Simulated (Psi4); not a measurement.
Run report: ZnH2, geometry relaxation (part 1 of 3)

System: ZnH2, SMILES [H][Zn][H].
Method: B3LYP/cc-pVDZ, RKS (Psi4 1.11).

The run did not end well. The geometry comes from this level: GFN2-xTB.

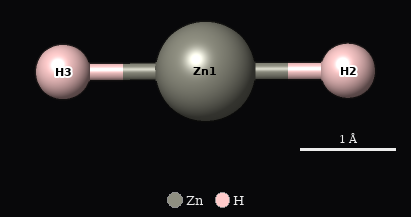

*The starting structure (ball-and-stick view, seen at a tilt; atoms are numbered from 1 in the order of the input). Sticks mark near contacts.*

**Outcome**

| quantity | value |
| --- | --- |
| outcome | stopped at the time limit |
| hardware | 1 thread of Intel Xeon @ 2.50GHz (Skylake/Cascade Lake), 16 GiB of memory available, shared host |
| wall time | 10 min |
| peak memory | 1.6 GiB |

**Diagnosis**

The run was cut off by its time limit, so the output is incomplete.

**The input (calc.in)**
```
memory 1.6 GB

molecule molecule1 {
  Zn     0.000210     0.000120    -0.000080
  H     -0.018120    -0.022340     1.498900
  H      0.017920     0.022220    -1.498820
  symmetry c1
}

set basis cc-pVDZ
set puream true
set scf_type pk
set dft_radial_points 99
set dft_spherical_points 590
set g_convergence gau_tight
set geom_maxiter 50

result = opt("b3lyp")
print_variables()
```

Command:
```bash
psi4 calc.in calc.out -n 1
```

**Output**
```
Psi4 1.11 release

gradient() will perform analytic gradient computation.

   => Loading Basis Set <=

    Name: CC-PVDZ
    Role: ORBITAL
    Keyword: BASIS

         ---------------------------------------------------------
                                   SCF
                              RKS Reference
                        1 Threads,   1525 MiB Core
         ---------------------------------------------------------

  ==> Geometry <==

    Molecular point group: c1
    Full point group: Cs

    Geometry (in Angstrom), charge = 0, multiplicity = 1:

       Center              X                  Y                   Z               Mass
    ------------   -----------------  -----------------  -----------------  -----------------
         ZN          -0.000010956833    -0.000003667973    -0.000000000000    63.929142010000
         H            0.027095053414     1.499011590491    -0.000000000000     1.007825032230
         H           -0.026400031037    -1.498778920792     0.000000000000     1.007825032230

  Running in c1 symmetry.

  Rotational constants: A = 67968048.17739  B =      3.72135  C =      3.72135 [cm^-1]
  Rotational constants: A = 2037630822856.24170  B = 111563.26498  C = 111563.25887 [MHz]
  Nuclear repulsion =   21.355811379207459

  Charge       = 0
  Multiplicity = 1
  Electrons    = 32
  Nalpha       = 16
  Nbeta        = 16

  ==> Algorithm <==

  SCF Algorithm Type is PK.
  DIIS enabled.
  MOM disabled.
  Fractional occupation disabled.
  Guess Type is SAD.
  Energy threshold   = 1.00e-08
  Density threshold  = 1.00e-08
  Integral threshold = 1.00e-12

  ==> Primary Basis <==

  Basis Set: CC-PVDZ
    Blend: CC-PVDZ
    Number of shells: 21
    Number of basis functions: 53
    Number of Cartesian functions: 59
    Spherical Harmonics?: true
    Max angular momentum: 3

  ==> DFT Potential <==

   => LibXC <=

    Version 7.1.2

   => Composite Functional: B3LYP <=

    B3LYP Hyb-GGA Exchange-Correlation Functional

    Deriv               =              1
    GGA                 =           TRUE
    Meta                =          FALSE

    Exchange Hybrid     =           TRUE
    MP2 Hybrid          =          FALSE

   => Exchange Functionals <=

    0.0800   Slater exchange
    0.7200         Becke 88

   => Exact (HF) Exchange <=

    0.2000               HF

   => Correlation Functionals <=

    0.1900   Vosko, Wilk & Nusair (VWN5_RPA)
    0.8100   Lee, Yang & Parr

   => LibXC Density Thresholds  <==

    XC_HYB_GGA_XC_B3LYP:  1.00E-15

   => Molecular Quadrature <=

    Radial Scheme          =       TREUTLER
    Pruning Scheme         =           NONE
    Nuclear Scheme         =       TREUTLER

    Blocking Scheme        =         OCTREE
    BS radius alpha        =              1
    Pruning alpha          =              1
    Radial Points          =             99
    Spherical Points       =            590
    Total Points           =         168162
    Total Blocks           =           1302
    Max Points             =            256
    Max Functions          =             53
    Weights Tolerance      =       1.00E-15

  ==> Integral Setup <==

  Using in-core PK algorithm.
   Calculation information:
      Number of atoms:                   3
      Number of AO shells:              21
      Number of primitives:            184
      Number of atomic orbitals:        59
      Number of basis functions:        53

      Integral cutoff                 1.00e-12
      Number of threads:                 1

  Performing in-core PK
  Using 2049192 doubles for integral storage.
  We computed 26796 shell quartets total.
  Whereas there are 26796 unique shell quartets.

  ==> DiskJK: Disk-Based J/K Matrices <==

    J tasked:                  Yes
    K tasked:                  Yes
    wK tasked:                  No
    Memory [MiB]:              889
    Schwarz Cutoff:          1E-12

  Cached 100.0% of DFT collocation blocks in 0.249 [GiB].

  Minimum eigenvalue in the overlap matrix is 3.7951807363E-03.
  Reciprocal condition number of the overlap matrix is 9.9338369453E-04.
    Using symmetric orthogonalization.

  ==> Pre-Iterations <==

  SCF Guess: Superposition of Atomic Densities via on-the-fly atomic UHF (no occupation information).

   -------------------------
    Irrep   Nso     Nmo
   -------------------------
     A         53      53
   -------------------------
    Total      53      53
   -------------------------

  ==> Iterations <==

                        Total Energy        Delta E     RMS |[F,P]|

   @RKS iter SAD: -1777.68648765877583   -1.77769e+03   0.00000e+00
   @RKS iter   1: -1778.03264300477963   -3.46155e-01   7.40665e-02 ADIIS/DIIS
   @RKS iter   2: -1735.10159346604064    4.29310e+01   1.65025e-01 ADIIS
   @RKS iter   3: -1778.54213183669435   -4.34405e+01   7.34002e-02 ADIIS/DIIS
   @RKS iter   4: -1780.63146049046486   -2.08933e+00   7.67861e-03 ADIIS/DIIS
   @RKS iter   5: -1780.65489685306716   -2.34364e-02   1.47363e-03 ADIIS/DIIS
   @RKS iter   6: -1780.65577030332315   -8.73450e-04   3.69766e-05 DIIS
   @RKS iter   7: -1780.65577167285142   -1.36953e-06   6.08560e-06 DIIS
   @RKS iter   8: -1780.65577171658560   -4.37342e-08   5.83555e-07 DIIS
   @RKS iter   9: -1780.65577171685663   -2.71029e-10   2.43724e-07 DIIS
   @RKS iter  10: -1780.65577171689370   -3.70619e-11   4.35532e-08 DIIS
   @RKS iter  11: -1780.65577171689438   -6.82121e-13   1.41380e-08 DIIS
   @RKS iter  12: -1780.65577171689506   -6.82121e-13   8.37413e-10 DIIS
  Energy and wave function converged.

  ==> Post-Iterations <==

   Electrons on quadrature grid:
      Ntotal   =   31.9999999947 ; deviation = -5.269e-09

    Orbital Energies [Eh]
    ---------------------

    Doubly Occupied:

       1A   -347.268373     2A    -42.224519     3A    -37.202792
       4A    -37.202792     5A    -37.200732     6A     -4.838208
       7A     -3.229343     8A     -3.229343     9A     -3.224287
      10A     -0.528635    11A     -0.510093    12A     -0.510093
      13A     -0.505776    14A     -0.505776    15A     -0.351159
      16A     -0.290446

    Virtual:

      17A     -0.035620    18A     -0.035620    19A      0.033749
      20A      0.069801    21A      0.086592    22A      0.171303
      23A      0.171303    24A      0.312548    25A      0.464368
      26A      0.503552    27A      0.503552    28A      0.540400
      29A      0.540400    30A      0.702557    31A      1.071184
      32A      1.137706    33A      1.152851    34A      1.152851
      35A      1.345966    36A      1.345967    37A      1.386454
      38A      1.617238    39A      1.617238    40A      2.027674
      41A      2.084324    42A      3.536257    43A      3.536257
      44A      3.567150    45A      3.567150    46A      3.919228
      47A      5.393206    48A      5.393206    49A      5.399244
      50A      5.399244    51A      5.441323    52A      5.441323
      53A      5.686988

    Final Occupation by Irrep:
              A
    DOCC [    16 ]
    NA   [    16 ]
    NB   [    16 ]

  @RKS Final Energy: -1780.65577171689506

   => Energetics <=

    Nuclear Repulsion Energy =             21.3558113792074593
    One-Electron Energy =               -2525.6625588071983657
    Two-Electron Energy =                 781.5248216229907712
    DFT Exchange-Correlation Energy =     -57.8738459118947262
    Empirical Dispersion Energy =           0.0000000000000000
    VV10 Nonlocal Energy =                  0.0000000000000000
    Total Energy =                      -1780.6557717168950603

Computation Completed

Properties will be evaluated at   0.000000,   0.000000,   0.000000 [a0]

Properties computed using the SCF density matrix

 Multipole Moments:

 ------------------------------------------------------------------------------------
     Multipole            Electronic (a.u.)      Nuclear  (a.u.)        Total (a.u.)
 ------------------------------------------------------------------------------------

 L = 1.  Multiply by 2.5417464519 to convert [e a0] to [Debye]
 Dipole X            :         -0.0010623            0.0006922           -0.0003700
 Dipole Y            :         -0.0004013            0.0002317           -0.0001696
 Dipole Z            :         -0.0000000            0.0000000           -0.0000000
 Magnitude           :                                                    0.0004071

 ------------------------------------------------------------------------------------

	total time  =         51 seconds =       0.85 minutes

         ------------------------------------------------------------
                                   SCF GRAD
         ------------------------------------------------------------

  ==> Geometry <==

    Molecular point group: c1
    Full point group: Cs

    Geometry (in Angstrom), charge = 0, multiplicity = 1:

       Center              X                  Y                   Z               Mass
    ------------   -----------------  -----------------  -----------------  -----------------
         ZN          -0.000010956833    -0.000003667973    -0.000000000000    63.929142010000
         H            0.027095053414     1.499011590491    -0.000000000000     1.007825032230
         H           -0.026400031037    -1.498778920792     0.000000000000     1.007825032230

  Nuclear repulsion =   21.355811379207459

  ==> Basis Set <==

  Basis Set: CC-PVDZ
    Blend: CC-PVDZ
    Number of shells: 21
    Number of basis functions: 53
    Number of Cartesian functions: 59
    Spherical Harmonics?: true
    Max angular momentum: 3

  ==> DirectJKGrad: Integral-Direct SCF Gradients <==

    Gradient:                    1
    J tasked:                  Yes
    K tasked:                  Yes
    wK tasked:                  No
    Integrals threads:           1
    Schwarz Cutoff:          1E-12

   => Molecular Quadrature <=

    Radial Scheme          =       TREUTLER
    Pruning Scheme         =           NONE
    Nuclear Scheme         =       TREUTLER

    Blocking Scheme        =         OCTREE
    BS radius alpha        =              1
    Pruning alpha          =              1
    Radial Points          =             99
    Spherical Points       =            590
    Total Points           =         168162
    Total Blocks           =           1302
    Max Points             =            256
    Max Functions          =             53
    Weights Tolerance      =       1.00E-15

  -Total Gradient:
     Atom            X                  Y                   Z
    ------   -----------------  -----------------  -----------------
       1       -0.000018410448    -0.000077789143    -0.000000000000
       2       -0.000226692544    -0.013180927208    -0.000000000000
       3        0.000245101477     0.013258716809    -0.000000000000

	total time  =        139 seconds =       2.32 minutes

    			-----------------------------------------

    			 OPTKING 3.0: for geometry optimizations

    			        with contributions from

    			-----------------------------------------

	                            ===> Fragment 1 <==

	 Z (Atomic Numbers)          Masses                          Geom
	      30.000000            63.929142         -0.00002071 -0.00000693 -0.00000000
	       1.000000             1.007825          0.05120223  2.83272136 -0.00000000
	       1.000000             1.007825         -0.04988883 -2.83228168  0.00000000

	 - Coordinate -           - BOHR/RAD -       - ANG/DEG -
	 R(1,2)           =         2.833191           1.499260
	 R(1,3)           =         2.832714           1.499008
	 L(2,1,3)         =         3.141117         179.972767
	 l(2,1,3)         =         3.141593         180.000000

	        --- Internal Coordinate Step in ANG or DEG, aJ/ANG or AJ/DEG ---
	-------------------------------------------------------------------------------
	           Coordinate      Previous         Force          Change          New
	           ----------      --------        ------          ------        ------
	               R(1,2)       1.49926        0.10861        0.04080       1.54006
	               R(1,3)       1.49901        0.10925        0.04101       1.54002
	             L(2,1,3)     179.97277        0.00000        0.01167     179.98444
	             l(2,1,3)     180.00000       -0.00000       -0.00000     180.00000
	-------------------------------------------------------------------------------

	                                 ==> Convergence Check <==

	Measures of convergence in internal coordinates in au.

	Criteria marked as inactive (o), active & met (*), and active & unmet ( ).
```
